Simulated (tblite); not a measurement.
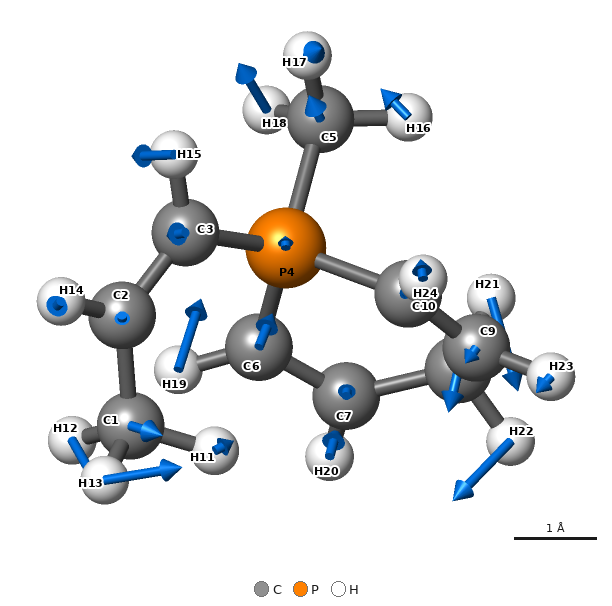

A relaxation of C₉H₁₄P (charge +1). The starting structure is drawn; blue arrows show the displacements, at their true length. The two geometries are superimposed by the best rigid fit.

The picture is a ball-and-stick view, seen at a tilt.

The calculation used tblite, GFN2-xTB geometry optimisation, gas phase. 

> Atoms of which element are displaced furthest, and by how much?

Hydrogen: up to 1.21 Å, against 0.58 Å for carbon.

> What happened in the run?

The atom that moves furthest after the best rigid fit is an H atom (1.21 Å). Largest moves by element: H 1.21 Å, C 0.58 Å, P 0.18 Å. Near-neighbour distances that change, for instance: C–H 1.126 → 1.097 Å, C–C 1.460 → 1.488 Å, C–P 1.814 → 1.787 Å, C–H 1.110 → 1.083 Å. Among the angles between lasting bonds that change: P–C–C 114.1° → 121.6°, P–C–H 123.7° → 116.6°, C–P–C 106.8° → 113.9°. Groups turn about C–C by about 30°, C–C by about 30°, C–C by about 30°. After 136 geometry steps the energy has fallen by 0.627 eV.
